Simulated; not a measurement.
# The perfect armchair germanene nanoribbon (N = 7, H edges)

What gap, if any, does the armchair germanene nanoribbon (N = 7, H edges) have, and how does it change under strain?

Method: DFT PBE, plane waves, PAW; relaxation of a wire's period, in the first sound run; inputs show where later runs differ.

### 1. The structure

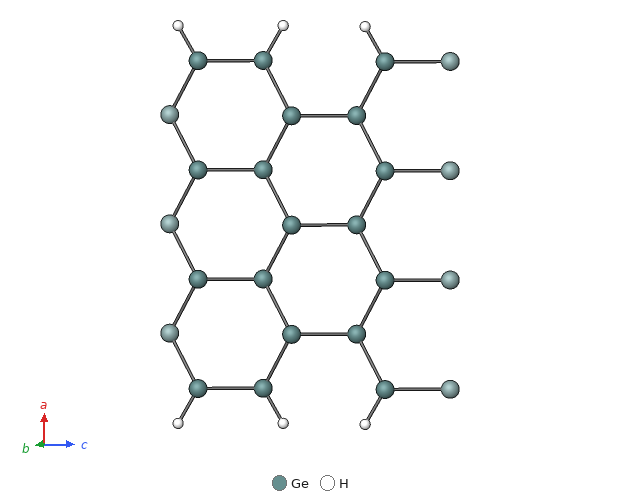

The cell as given, from the side, with the c axis across the page (germanium teal, hydrogen white). Some periodic images of atoms are drawn too.

The cell holds 18 atoms: 14 Ge and 4 H. Its edges and angles: a = 21.878 Å, b = 7.670 Å, c = 7.080 Å, α = 90.0°, β = 90.0°, γ = 90.0°. Vacuum lies along a and b. The structure's axis is c.

### 2. The relaxed wire

Band widths follow the bond lengths, so the wire is relaxed first. The atoms and the third cell vector are free; the box across stays fixed as vacuum. A Fermi-Dirac smearing is set since the result may be a metal. The pressure printed is a third of the stress's trace over the whole box, vacuum included; only the stress along the axis is relaxed.

The input, input.yaml:

```yaml
crystal:
  lattice:
    - [21.878, 0.0, 0.0]
    - [0.0, 7.67, 0.0]
    - [0.0, 0.0, 7.08]
  atoms:
    - { symbol: Ge, position: [0.219750359, 0.543676662, 0.0] }
    - { symbol: Ge, position: [0.406588274, 0.543676662, 0.0] }
    - { symbol: Ge, position: [0.593426189, 0.543676662, 0.0] }
    - { symbol: Ge, position: [0.780264104, 0.543676662, 0.0] }
    - { symbol: Ge, position: [0.219750359, 0.456323338, 0.333333333] }
    - { symbol: Ge, position: [0.406588274, 0.456323338, 0.333333333] }
    - { symbol: Ge, position: [0.593426189, 0.456323338, 0.333333333] }
    - { symbol: Ge, position: [0.780264104, 0.456323338, 0.333333333] }
    - { symbol: H, position: [0.15997806, 0.456323338, 0.439971751] }
    - { symbol: H, position: [0.840036404, 0.456323338, 0.439971751] }
    - { symbol: Ge, position: [0.313169317, 0.543676662, 0.5] }
    - { symbol: Ge, position: [0.500007232, 0.543676662, 0.5] }
    - { symbol: Ge, position: [0.686845147, 0.543676662, 0.5] }
    - { symbol: Ge, position: [0.313169317, 0.456323338, 0.833333333] }
    - { symbol: Ge, position: [0.500007232, 0.456323338, 0.833333333] }
    - { symbol: Ge, position: [0.686845147, 0.456323338, 0.833333333] }
    - { symbol: H, position: [0.15997806, 0.543676662, 0.893361582] }
    - { symbol: H, position: [0.840036404, 0.543676662, 0.893361582] }
kpoints:
  mp_grid: { grid: [1, 1, 12] }
scf:
  occupations: { method: fermi_dirac, width: 0.05 }
hamiltonian:
  xc: pbe
relax:
  cell: { fix: [a, b, alpha, beta, gamma] }
  max_steps: 45
  f_tol: 0.03
```

Run with:

```bash
$ dft run input.yaml --threads 4 --pin off --max-ram 16384MiB --backend cpu --events-out ev --progress --plain --runs-dir out
```

Numbers of over 12 decimals in the logs are rounded to 6 here.

What it wrote:

```text
Engine: dft, aarch64-unknown-linux-gnu
Pseudopotentials: kind: paw
Pseudopotential: Ge, paw, valence charge 14, recommended cutoff 420 eV (normal), Ge.paw
Pseudopotential: H, paw, valence charge 1, recommended cutoff 420 eV (normal), H.paw
Functional definition: PBE
  parameter kappa = 0.804
  parameter beta = 0.066725
  exchange = pbe_x(kappa = kappa, mu = beta*pi^2/3)
  correlation = pbe_c(beta = beta)
Crystal: 18 atoms, lattice volume = 1188.054 Å³
Basis set: ecut = 420 eV, 23239 PW (Γ), exchange–correlation on 300×108×96 points (8 copies of the dense FFT grid, shifted against one another)
Bands: 120, of which v1, the nominal top of the filled ones, is band 100 counted from 1 (99 counted from 0)
Symmetry: 4 space group operations
Space group: P2/m (ITA 10), of the structure as read, at distance tolerance 1.1e-4 Å
k-points: 7 of 12
Non-local potential: Ge, projectors of the file, l = 0: 2, l = 1: 2, l = 2: 3, l = 3: 1
Non-local potential: H, projectors of the file, l = 0: 2, l = 1: 1
PAW form: soft (Blöchl's): semilocal exchange-correlation on the pseudo side does not see the compensation charge
PAW one-centre angular grid: Ge, 590 points (default); XC on 64 Gauss nodes
PAW one-centre angular grid: H, 110 points (default); XC on 64 Gauss nodes
Initial density: superposition of atomic densities (neutral atoms: chi_scale 0, normalization atom), corrected by the library's trained network
Initial wavefunctions: pseudopotential atomic-orbital guess
Functional: x = pbe(κ = 0.804, μ = 0.219515), c = pbe(β = 0.066725)
SCF iter   1: F=—  HF=-60184.143893 eV  |F-HF|=—  |Δ(HF+E_count)|=         —  Δρ=1.64e-3  dr2=9.48e-2  ethr=1.77e-3  ⟨swp⟩=6.3  Hψ=3130  notcnv=0  defer=12
preconditioner: auto → Resta (q_TF=auto, 2.027 Å⁻¹)  ε∞=2.2  [insulator: Δε(μ)=0.473 eV  Ē_g=7.468 eV  σ=0.050 eV  W_gap=0.98  n_scr=174 (ndim 8)  ℏωp=8.3 eV  f_vac=0.601  D(μ)=0.09/eV (n_scr^D=0)  ε∞_Penn≈2.2  vacuum switching on, ρ_ref=4.0e-3 e/Å³]
SCF iter   2: F=—  HF=-60184.142740 eV  |F-HF|=—  |Δ(HF+E_count)|=   1.15e-3  Δρ=9.13e-4  dr2=6.55e-2  ethr=4.74e-5  ⟨swp⟩=3.0  Hψ=1747  notcnv=0  defer=59
SCF iter   3: F=—  HF=-60184.150966 eV  |F-HF|=—  |Δ(HF+E_count)|=   8.23e-3  Δρ=8.20e-4  dr2=8.12e-2  ethr=3.28e-5  ⟨swp⟩=2.1  Hψ=979  notcnv=0  defer=59
SCF iter   4: F=—  HF=-60184.150558 eV  |F-HF|=—  |Δ(HF+E_count)|=   4.08e-4  Δρ=2.44e-4  dr2=1.38e-3  ethr=3.28e-5  ⟨swp⟩=2.0  Hψ=945  notcnv=0  defer=59
SCF iter   5: F=—  HF=-60184.153392 eV  |F-HF|=—  |Δ(HF+E_count)|=   2.83e-3  Δρ=1.09e-4  dr2=2.15e-4  ethr=6.88e-7  ⟨swp⟩=3.0  Hψ=1654  notcnv=0  defer=59
SCF iter   6: F=—  HF=-60184.154272 eV  |F-HF|=—  |Δ(HF+E_count)|=   8.80e-4  Δρ=3.74e-5  dr2=1.90e-5  ethr=1.07e-7  ⟨swp⟩=2.0  Hψ=991  notcnv=0  defer=59
SCF iter   7: F=—  HF=-60184.154505 eV  |F-HF|=—  |Δ(HF+E_count)|=   2.33e-4  Δρ=9.93e-6  dr2=2.78e-6  ethr=9.49e-9  ⟨swp⟩=2.0  Hψ=1503  notcnv=0  defer=59
SCF iter   8: F=—  HF=-60184.154507 eV  |F-HF|=—  |Δ(HF+E_count)|=   1.71e-6  Δρ=4.06e-6  dr2=6.73e-7  ethr=1.39e-9  ⟨swp⟩=2.6  Hψ=1259  notcnv=0  defer=59
SCF iter   9: F=-60184.154507 eV  HF=-60184.154507 eV  |F-HF|=2.54e-7  |Δ(HF+E_count)|=   2.71e-7  Δρ=1.41e-6  dr2=2.52e-8  ethr=5.00e-11  ⟨swp⟩=2.9  Hψ=2777  notcnv=0
SCF 1 converged in 9 iterations: F = -60184.154507 eV  dr2 = 2.52e-8
  greatest PAW one-centre occupation: 0.998 electrons in one spin orbital (limit 2), on the Ge atom at site 7 (counted from 0), in its partial waves of l = 2
relax step   1: F+E_penalty+E_count = -60184.15450741 eV  Δ(F+E_penalty+E_count) = +0.000e0 eV  max|allowed force component| = 1.192e0 eV/Å  Δτ_max = 0.0000 Å  P = -0.397 GPa  Ω = 1188.054 Å³  fix = [a, b, alpha, beta, gamma]  reactions: a -0.541, b +0.292 GPa; alpha -0.125 GPa/rad  (9 SCF iters, dr2 threshold 1.00e-7 eV, accepted)
Crystal: 18 atoms, lattice volume = 1171.810 Å³
Basis set: ecut = 420 eV, 22891 PW (Γ), exchange–correlation on 300×108×96 points (8 copies of the dense FFT grid, shifted against one another)
Initial density: handed on by an earlier stage of this run
Initial wavefunctions: those handed on with the density
iter 1 solved again at ethr=2.03e-4 eV; its pass at ethr=3.10e-3 eV (dr2=4.06e-1 eV) is discarded
SCF iter   1: F=—  HF=-60184.654783 eV  |F-HF|=—  |Δ(HF+E_count)|=         —  Δρ=7.48e-3  dr2=4.12e-1  ethr=2.03e-4  ⟨swp⟩=5.7  Hψ=3794  notcnv=0  defer=3
preconditioner: auto → Resta (q_TF=auto, 2.032 Å⁻¹)  ε∞=2.2  [insulator: Δε(μ)=0.519 eV  Ē_g=7.612 eV  σ=0.050 eV  W_gap=0.99  n_scr=174 (ndim 8)  ℏωp=8.4 eV  f_vac=0.603  D(μ)=0.06/eV (n_scr^D=0)  ε∞_Penn≈2.2  vacuum switching on, ρ_ref=4.2e-3 e/Å³]
SCF iter   2: F=—  HF=-60184.605469 eV  |F-HF|=—  |Δ(HF+E_count)|=   4.93e-2  Δρ=3.79e-3  dr2=1.03e-1  ethr=2.03e-4  ⟨swp⟩=3.1  Hψ=1145  notcnv=0  defer=20
SCF iter   3: F=—  HF=-60184.606448 eV  |F-HF|=—  |Δ(HF+E_count)|=   9.79e-4  Δρ=7.85e-4  dr2=1.04e-1  ethr=5.15e-5  ⟨swp⟩=2.9  Hψ=1169  notcnv=0  defer=29
SCF iter   4: F=—  HF=-60184.595210 eV  |F-HF|=—  |Δ(HF+E_count)|=   1.12e-2  Δρ=3.37e-4  dr2=6.92e-3  ethr=5.15e-5  ⟨swp⟩=2.7  Hψ=1013  notcnv=0  defer=37
SCF iter   5: F=—  HF=-60184.595248 eV  |F-HF|=—  |Δ(HF+E_count)|=   3.89e-5  Δρ=1.14e-4  dr2=2.34e-4  ethr=3.46e-6  ⟨swp⟩=1.6  Hψ=922  notcnv=0  defer=37
SCF iter   6: F=—  HF=-60184.595472 eV  |F-HF|=—  |Δ(HF+E_count)|=   2.24e-4  Δρ=3.69e-5  dr2=3.72e-5  ethr=1.17e-7  ⟨swp⟩=2.0  Hψ=999  notcnv=0  defer=37
SCF iter   7: F=—  HF=-60184.595493 eV  |F-HF|=—  |Δ(HF+E_count)|=   2.14e-5  Δρ=1.34e-5  dr2=3.62e-6  ethr=1.86e-8  ⟨swp⟩=2.0  Hψ=1431  notcnv=0  defer=37
SCF iter   8: F=-60184.595496 eV  HF=-60184.595496 eV  |F-HF|=2.74e-7  |Δ(HF+E_count)|=   2.19e-6  Δρ=3.99e-6  dr2=3.30e-7  ethr=9.00e-10  ⟨swp⟩=4.0  Hψ=2440  notcnv=0
SCF 2 converged in 8 iterations: F = -60184.595496 eV  dr2 = 3.30e-7
  greatest PAW one-centre occupation: 0.998 electrons in one spin orbital (limit 2), on the Ge atom at site 4 (counted from 0), in its partial waves of l = 2
relax step   2: F+E_penalty+E_count = -60184.59549591 eV  Δ(F+E_penalty+E_count) = -4.410e-1 eV  max|allowed force component| = 2.153e-1 eV/Å  Δτ_max = 0.1939 Å  P = +0.088 GPa  Ω = 1171.810 Å³  energy of the carried Pulay correction = +1.419e-3 eV  fix = [a, b, alpha, beta, gamma]  reactions: a -0.036, b +0.200 GPa; alpha +0.033 GPa/rad  (8 SCF iters, dr2 threshold 1.80e-6 eV, accepted)
Crystal: 18 atoms, lattice volume = 1175.548 Å³
Basis set: ecut = 420 eV, 23003 PW (Γ), exchange–correlation on 300×108×96 points (8 copies of the dense FFT grid, shifted against one another)
[...]
relax step   4: F+E_penalty+E_count = -60184.66421168 eV  Δ(F+E_penalty+E_count) = -1.600e-2 eV  max|allowed force component| = 4.446e-2 eV/Å  Δτ_max = 0.1059 Å  P = +0.081 GPa  Ω = 1176.050 Å³  energy of the carried Pulay correction = +1.047e-3 eV  fix = [a, b, alpha, beta, gamma]  reactions: a +0.006, b +0.277 GPa; alpha +0.002 GPa/rad  (8 SCF iters, dr2 threshold 8.74e-7 eV, accepted)
[...]
relax step   5: F+E_penalty+E_count = -60184.66553440 eV  Δ(F+E_penalty+E_count) = -1.323e-3 eV  max|allowed force component| = 3.318e-2 eV/Å  Δτ_max = 0.0225 Å  P = +0.089 GPa  Ω = 1174.951 Å³  energy of the carried Pulay correction = +1.143e-3 eV  fix = [a, b, alpha, beta, gamma]  reactions: a -0.017, b +0.289 GPa; alpha -0.015 GPa/rad  (7 SCF iters, dr2 threshold 1.24e-7 eV, accepted)
[...]
relax step   6: F+E_penalty+E_count = -60184.66650702 eV  Δ(F+E_penalty+E_count) = -9.726e-4 eV  max|allowed force component| = 1.473e-2 eV/Å  Δτ_max = 0.0208 Å  P = +0.099 GPa  Ω = 1174.759 Å³  energy of the carried Pulay correction = +1.160e-3 eV  fix = [a, b, alpha, beta, gamma]  reactions: a +0.010, b +0.289 GPa; alpha -0.006 GPa/rad  (7 SCF iters, dr2 threshold 6.88e-8 eV, accepted)
Initial wavefunctions: pseudopotential atomic-orbital guess (no wavefunctions were taken with the density)
iter 1 solved again at ethr=2.39e-7 eV; its pass at ethr=3.10e-3 eV (dr2=4.78e-4 eV) is discarded
SCF iter   1: F=—  HF=-60184.665453 eV  |F-HF|=—  |Δ(HF+E_count)|=         —  Δρ=9.42e-6  dr2=1.92e-7  ethr=2.39e-7  ⟨swp⟩=3.9  Hψ=5154  notcnv=0
eigensolver tolerance schedule: the retry pair's looser diagonalisation over-reported the residual by 2489.03 of it (diagonalisation noise at 0.24 of the residual, at the tolerance the schedule requests for it); recorded, not acted on — ethr = c·dr2/N_el stays at c = 1.0e-1
preconditioner: auto → Resta (q_TF=auto, 2.031 Å⁻¹)  ε∞=1.5  [insulator: Δε(μ)=0.521 eV  Ē_g=21.202 eV  σ=0.050 eV  W_gap=0.99  n_scr=174 (ndim 8)  ℏωp=15.3 eV  f_vac=0.605  D(μ)=0.06/eV (n_scr^D=0)  ε∞_Penn≈1.5  vacuum switching on, ρ_ref=3.3e-2 e/Å³]
SCF iter   2: F=—  HF=-60184.665422 eV  |F-HF|=—  |Δ(HF+E_count)|=   3.15e-5  Δρ=4.76e-6  dr2=7.06e-8  ethr=9.60e-11  ⟨swp⟩=3.0  Hψ=2166  notcnv=0
SCF iter   3: F=—  HF=-60184.665422 eV  |F-HF|=—  |Δ(HF+E_count)|=   2.80e-7  Δρ=2.40e-6  dr2=5.63e-7  ethr=3.53e-11  ⟨swp⟩=2.4  Hψ=1548  notcnv=0  recentre
SCF iter   4: F=—  HF=-60184.665422 eV  |F-HF|=—  |Δ(HF+E_count)|=   4.23e-8  Δρ=1.17e-6  dr2=9.83e-8  ethr=3.53e-11  ⟨swp⟩=2.1  Hψ=982  notcnv=0
SCF iter   5: F=—  HF=-60184.665422 eV  |F-HF|=—  |Δ(HF+E_count)|=   1.08e-8  Δρ=6.17e-7  dr2=1.45e-9  ethr=3.53e-11  ⟨swp⟩=2.0  Hψ=909  notcnv=0
SCF iter   6: F=—  HF=-60184.665422 eV  |F-HF|=—  |Δ(HF+E_count)|=   2.07e-9  Δρ=1.83e-7  dr2=3.00e-10  ethr=1.00e-12  ⟨swp⟩=2.0  Hψ=1540  notcnv=0
SCF iter   7: F=-60184.665422 eV  HF=-60184.665422 eV  |F-HF|=7.28e-11  |Δ(HF+E_count)|=  7.28e-11  Δρ=5.01e-8  dr2=1.99e-11  ethr=1.00e-12  ⟨swp⟩=4.0  Hψ=2454  notcnv=0
SCF 7 converged in 7 iterations: F = -60184.665422 eV  dr2 = 1.99e-11
relax step   7: F+E_penalty+E_count = -60184.66542188 eV  Δ(F+E_penalty+E_count) = +1.085e-3 eV  max|allowed force component| = 1.483e-2 eV/Å  Δτ_max = 0.0000 Å  P = +0.098 GPa  Ω = 1174.759 Å³  fix = [a, b, alpha, beta, gamma]  reactions: a +0.009, b +0.289 GPa; alpha -0.006 GPa/rad  stress off target by 2.63e-3 GPa on what of the cell is left free  SCF on the basis re-selected at this cell (its energy is not comparable with the rows above)  (7 SCF iters)
basis re-selected at this cell: Δ(F+E_penalty+E_count) = +1.085e-3 eV, ΔP = -0.001 GPa vs the last step (what re-selecting the basis moved, of the pressure what is left beyond the Pulay correction that the steps carried, after the strain that the cell walked since its last selection, with what the two solves' SCF thresholds leave and, on support functions, any second-order correction that the steps lacked; it is no m [...]
SCF converged after 7 iterations
Free energy (F): -60184.665422 eV
Harris-Foulkes:  -60184.665422 eV  (|F-HF|=7.28e-11)
Internal energy: -60184.664427 eV  (E = F + TS)
E sigma→0 (E₀):  -60184.664924 eV
Entropy (-TS):   -0.000995 eV (-0.055 meV/atom)
Fermi energy:    -0.933431 eV
--- Per-component energies (eV) ---
  E_band       = -3892.373616
  E_kinetic    = 1593.522140
  E_local      = -86343.717548  (includes V_loc(G=0)·N_el)
  E_nonlocal   = 5850.214291
  E_hartree    = 40146.544437
  E_xc         = -1080.582315
  E_vxc        = -931.375624  (∫ρ·V_xc dr)
  E_paw        = -28263.833340  (= ΣΔE_a)
  E_vpaw       = -4354.104463  (= ΣTr[D̂ρ^β])
  E_aug_tail   = -0.000496  (compensation charges beyond the density's cutoff)
  E_ewald      = 7913.188402
  E_smearing   = -0.000995  (= −TS)
  E_closure    = 0.000000  (closes the sum)
  Σ components = -60184.665422   (vs F -60184.665422, Δ=0.00e0)
--- Forces (eV/Å), atoms counted from 1 ---
  atom   1  Ge     0.01482635    -0.00405898     0.01233424
  atom   2  Ge    -0.00005867     0.01237422    -0.00009053
  atom   3  Ge     0.00005867     0.01237422    -0.00009053
  atom   4  Ge    -0.01482635    -0.00405898     0.01233424
  atom   5  Ge     0.01482635     0.00405898    -0.01233424
  atom   6  Ge    -0.00005867    -0.01237422     0.00009053
  atom   7  Ge     0.00005867    -0.01237422     0.00009053
  atom   8  Ge    -0.01482635     0.00405898    -0.01233424
  atom   9  H     -0.01232535     0.00457184     0.00538708
  atom  10  H      0.01232535     0.00457184     0.00538708
  atom  11  Ge    -0.00337987     0.00769439    -0.00142219
  atom  12  Ge     0.00000000     0.00524505     0.00190980
  atom  13  Ge     0.00337987     0.00769439    -0.00142219
  atom  14  Ge    -0.00337987    -0.00769439     0.00142219
  atom  15  Ge     0.00000000    -0.00524505    -0.00190980
  atom  16  Ge     0.00337987    -0.00769439     0.00142219
  atom  17  H     -0.01232535    -0.00457184    -0.00538708
  atom  18  H      0.01232535    -0.00457184    -0.00538708
  max |Σ_I F_I| component: 3.47e-18 eV/Å
--- Stress (GPa, compression-positive) ---
        0.008707       0.000000       0.000000
        0.000000       0.289165       0.006300
        0.000000       0.006300      -0.002630
  P = ⅓ Tr σ = 0.0984 GPa (0.984 kbar)
--- Relaxed structure (6 steps of the walk, 6 accepted, 1 SCFs on fresh bases) ---
  F+E_penalty+E_count = -60184.66542188 eV   max|allowed force component| = 1.483e-2 eV/Å   (the final SCF, on the basis selected at the relaxed cell)
  cell:  # Å, volume = 1174.7586 Å³
    - [21.878, 0.0, 0.0]
    - [0.0, 7.67, 0]
    - [0.0, 0, 7.000768]
  atoms:
    - { symbol: Ge, position: [0.225973, 0.546348, 0.00579462] }
    - { symbol: Ge, position: [0.407606, 0.541870, -0.000845823] }
    - { symbol: Ge, position: [0.592394, 0.541870, -0.000845823] }
    - { symbol: Ge, position: [0.774027, 0.546348, 0.00579462] }
    - { symbol: Ge, position: [0.225973, 0.453652, 0.327539] }
    - { symbol: Ge, position: [0.407606, 0.458130, 0.334179] }
    - { symbol: Ge, position: [0.592394, 0.458130, 0.334179] }
    - { symbol: Ge, position: [0.774027, 0.453652, 0.327539] }
    - { symbol: H, position: [0.166018, 0.503751, 0.435619] }
    - { symbol: H, position: [0.833982, 0.503751, 0.435619] }
    - { symbol: Ge, position: [0.315565, 0.545139, 0.499967] }
    - { symbol: Ge, position: [0.500000, 0.546372, 0.501307] }
    - { symbol: Ge, position: [0.684435, 0.545139, 0.499967] }
    - { symbol: Ge, position: [0.315565, 0.454861, 0.833366] }
    - { symbol: Ge, position: [0.500000, 0.453628, 0.832026] }
    - { symbol: Ge, position: [0.684435, 0.454861, 0.833366] }
    - { symbol: H, position: [0.166018, 0.496249, 0.897714] }
    - { symbol: H, position: [0.833982, 0.496249, 0.897714] }
```

Run time: 1.9 min. Hardware: 4 threads of Arm Neoverse V1, shared host; peak memory 3.2 GiB.

Step by step:

| step | energy less that of the first step (eV) | largest force component (eV/Å) | pressure (GPa) | volume (Å³) |
| --- | --- | --- | --- | --- |
| 1 | 0.0000 | 1.1924 | -0.40 | 1188.05 |
| 2 | -0.4410 | 0.2153 | 0.09 | 1171.81 |
| 3 | -0.4937 | 0.1183 | 0.07 | 1175.55 |
| 4 | -0.5097 | 0.0445 | 0.08 | 1176.05 |
| 5 | -0.5110 | 0.0332 | 0.09 | 1174.95 |
| 6 | -0.5120 | 0.0147 | 0.10 | 1174.76 |
| 7* | -0.5109 | 0.0148 | 0.10 | 1174.76 |

Relaxation steps marked * repeat the geometry before them on a plane-wave basis chosen anew for their cell, so energy and pressure can jump there.

The run keeps the 4 symmetry operations that it works with, so distortions that break them were not tested.

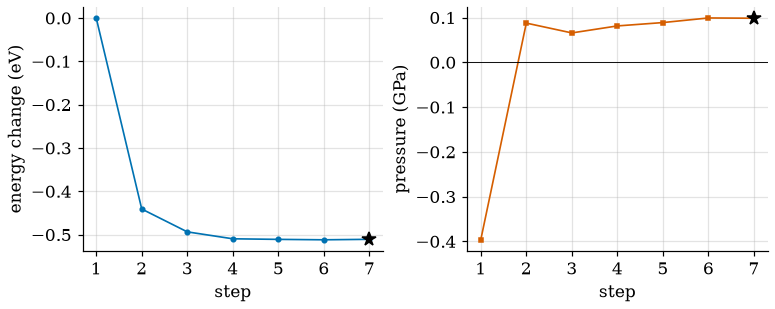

Energy and pressure along the relaxation. Stars mark steps on a basis chosen anew.

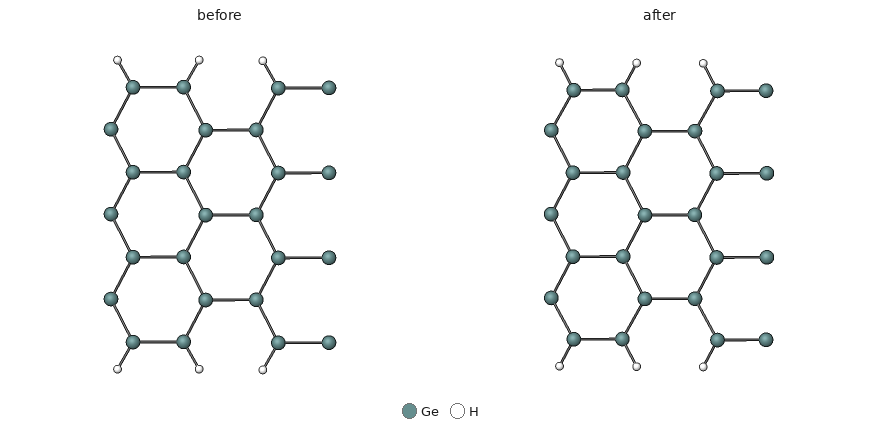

Before and after, at one scale.

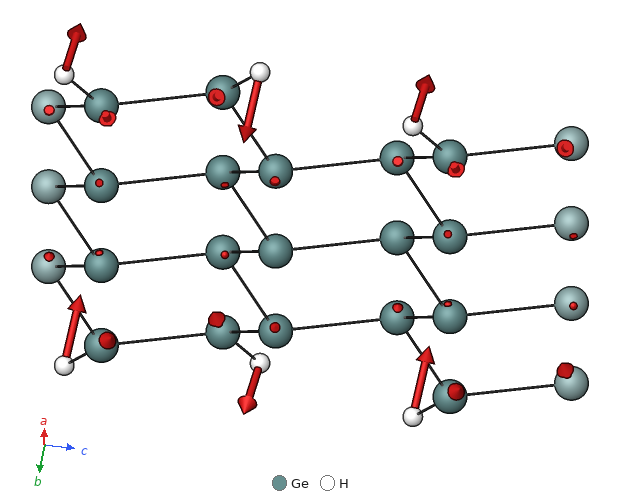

Displacements in the relaxation, exaggerated, measured against the changing cell; the longest in the cell stands for 0.39 Å. Some periodic images of atoms are drawn too.

| cell as run | before | after | change |
| --- | --- | --- | --- |
| c (Å) | 7.080 | 7.001 | -1.1 % |

The atoms that moved most (Å, along periodic axes as changes of fractional coordinates times the final cell, across vacuum about the mean position):

| atom | dx | dy | dz | length |
| --- | --- | --- | --- | --- |
| H18 | -0.132 | -0.364 | 0.030 | 0.388 |
| H10 | -0.132 | 0.364 | -0.030 | 0.388 |
| H17 | 0.132 | -0.364 | 0.030 | 0.388 |
| H9 | 0.132 | 0.364 | -0.030 | 0.388 |
| Ge5 | 0.136 | -0.020 | -0.041 | 0.144 |
| Ge1 | 0.136 | 0.020 | 0.041 | 0.144 |
| Ge8 | -0.136 | -0.020 | -0.041 | 0.144 |
| Ge4 | -0.136 | 0.020 | 0.041 | 0.144 |

Numbers from this step:

| Quantity | Value |
| --- | --- |
| energy at zero smearing | -60184.6649 eV |
| cell length along the wire | 7.001 Å |

The cell's length comes to 7.001 Å with spin left out.

[end of part 1 of 3]

[Logs are printed without paths, hosts, clocks, repeated set-up lines and the standing remarks that a program may print on its own settings, such as how far it seeks lower states.]

[Hosts, paths, dates, database ids (printed as entryN), source tags and the programs' standing remarks are cut or masked in the printed files.]
